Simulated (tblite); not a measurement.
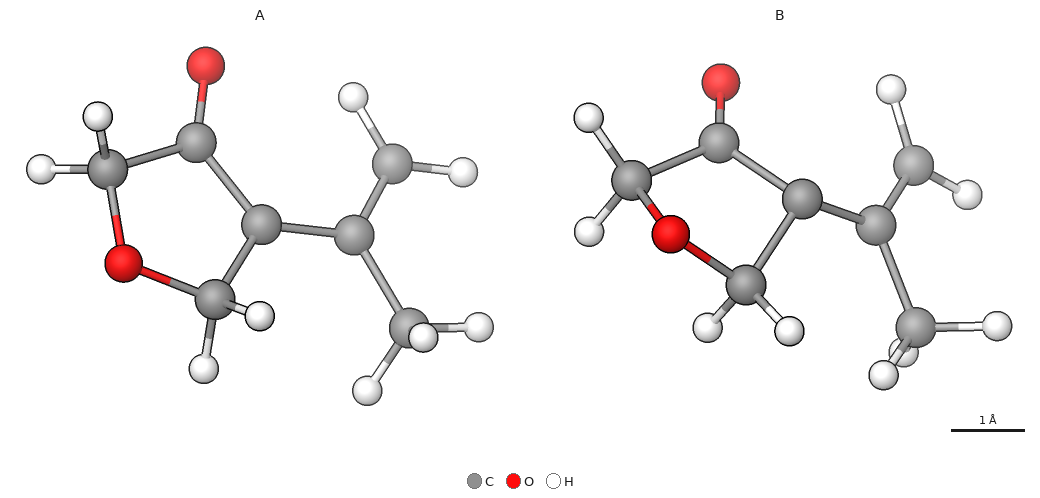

Two geometries of C₇H₉O₂ (multiplicity 2), drawn at one scale. One is the start of a relaxation, the other its converged end. The picture is a ball-and-stick view, seen at a tilt.

All numbers below come from GFN2-xTB geometry optimisation, gas phase in tblite 0.8.0. 

Question: Which geometry has the lower energy?

Answer: Structure A is the relaxed one. The largest move after the best rigid fit is that of an H atom, 1.05 Å. By element the largest moves are H 1.05 Å, O 0.74 Å, C 0.70 Å. Near-neighbour distances that change, for instance: C–C 1.498 → 1.440 Å, C–C 1.460 → 1.413 Å, C–C 1.522 → 1.485 Å, C–H 1.121 → 1.086 Å. Bond angles that change, for instance: C–C–C 112.8° → 127.7°, C–O–C 100.0° → 110.1°, C–C–C 114.7° → 124.4°. Groups turn about C–C by about 60°, C–O by about 60°, C–O by about 45°. The energy falls by 31.5 kcal/mol in 121 geometry steps.

Time and hardware: the GFN2-xTB geometry optimisation behind this (18 atoms in its input) needed 2.4 s of wall time on one thread of Intel Xeon at 2.5 GHz, with a peak memory of 0.18 GiB. The host was shared, so the time is rough.
